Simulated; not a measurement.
# GeCl₂: infrared and Raman lines

GeCl₂ (space group P6̄m2, No. 187); a = 3.702 Å and c = 7.364 Å. Zone-centre modes computed with PBEsol by linear response (a plane-wave cutoff of 420 eV and 6 × 6 × 4 k-points), at the computed lattice constants. Each line is drawn with a width of 10 cm⁻¹, chosen for the plot; the lines are those of transverse modes, and the longitudinal ones of polar modes lie higher.

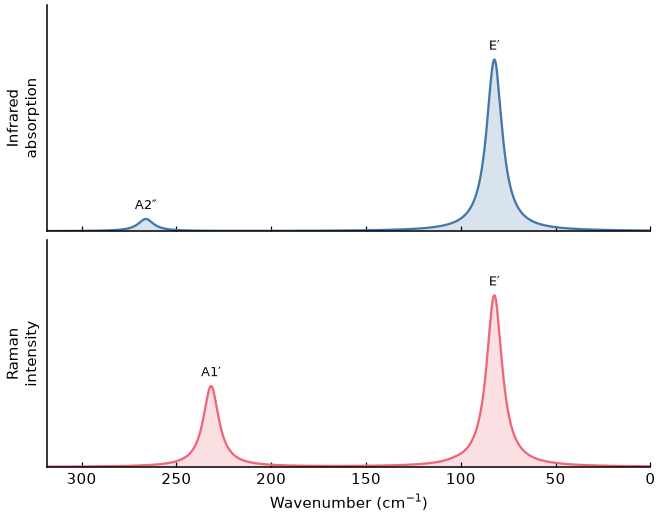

The primitive cell has three atoms, so there are 6 optical modes at the zone centre; they fall on four frequencies. In the infrared spectrum the E′ mode at 82.3 cm⁻¹ stands out. The strongest Raman line is the E′ one at 82.3 cm⁻¹. The crystal lacks a centre of inversion, which lets a mode appear in both spectra: 82 cm⁻¹. Away from the zone centre this structure has imaginary frequencies with PBEsol, so it isn't stable at this level.

| frequency (cm⁻¹) | modes | symmetry | infrared (strongest = 100) | Raman (strongest = 100) |
| --- | --- | --- | --- | --- |
| 82.3 | 2 | E′ | 100 | 100 |
| 103.3 | 2 | E″ | 0 | 0.5 |
| 231.7 | 1 | A1′ | 0 | 47 |
| 266.1 | 1 | A2″ | 7.1 | 0 |

The structure was drawn up for calculations; no measured crystal of this kind stands behind it. Its layers are held together partly by dispersion forces, which PBEsol leaves out, so spacings and soft modes between them are uncertain.

The run (DFPT phonons and Raman tensors, PBEsol, GeCl2, 3 atoms, k-mesh 6×6×4, cutoff 420 eV) took 4.3 min on 4 threads of Arm Neoverse V1, shared host.
